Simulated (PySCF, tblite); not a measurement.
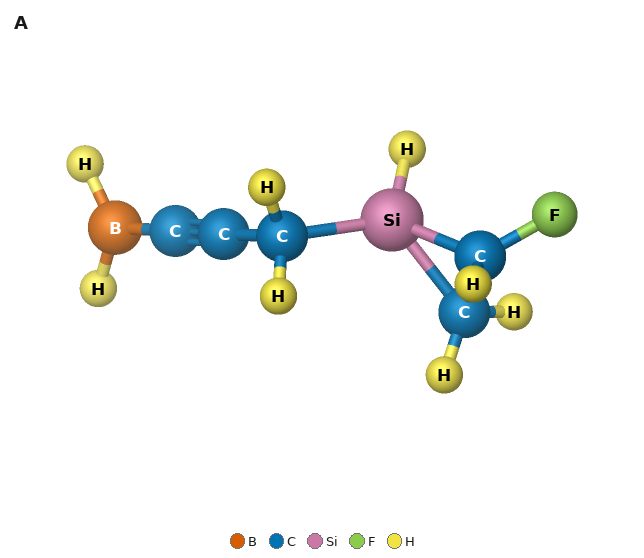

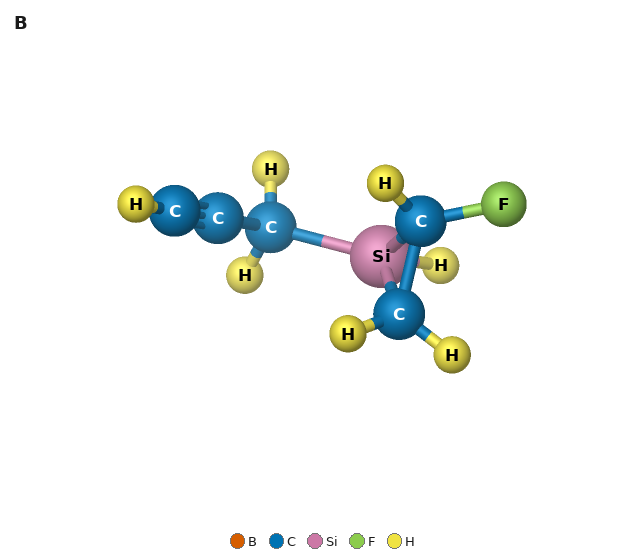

Two related species, optimised with GFN2-xTB; properties computed with PySCF 2.14.0. Both: charge 0, singlet.

Question. Identify both.

Answer. A is C5H8BFSi (BC#CC[Si@@H]1C[C@H]1F), B is C5H7FSi (C#CC[Si@@H]1C[C@H]1F).

Compare them. With PBE0/def2-SVPD: dipole moment (D), HOMO–LUMO gap (eV), HOMO energy (Kohn–Sham orbital) (eV), lowest vertical singlet excitation (eV), mean static polarisability (bohr³). With PBE0/pcSseg-1: shielding of Si (ppm), Hirshfeld charge of Si (e), IAO charge of Si (e). With GFN2-xTB: mean Si–C length (Å), mean Si–H length (Å).

```tsv
quantity	A	B
dipole moment (D)	1.59	2.26
HOMO–LUMO gap (eV)	5.03	7.12
HOMO energy (Kohn–Sham orbital) (eV)	−7.15	−6.91
lowest vertical singlet excitation (eV)	3.82	6.02
mean static polarisability (bohr³)	106.9	83.0
shielding of Si (ppm)	458.6	461.8
Hirshfeld charge of Si (e)	0.35	0.34
IAO charge of Si (e)	0.81	0.79
mean Si–C length (Å)	1.898	1.896
mean Si–H length (Å)	1.450	1.452
```

Each is one conformer, and GFN2-xTB frequency runs at these geometries show minima.

The geometry is semi-empirical. Around B, Si such bond lengths and angles can be off by a tenth of an ångström or more and by several degrees, and values that hang on the shape move with them.

Wall-clock times with 14 to 16 atoms in the input: PBE0/pcSseg-1 NMR shielding in PySCF (2 runs), 21 to 29 s each; TDDFT PBE0/def2-SVPD in PySCF (2 runs), 39 to 61 s each. They ran on one thread of Arm Neoverse V1. Each time covers all that its run computed. The hosts were shared, so the times are rough.
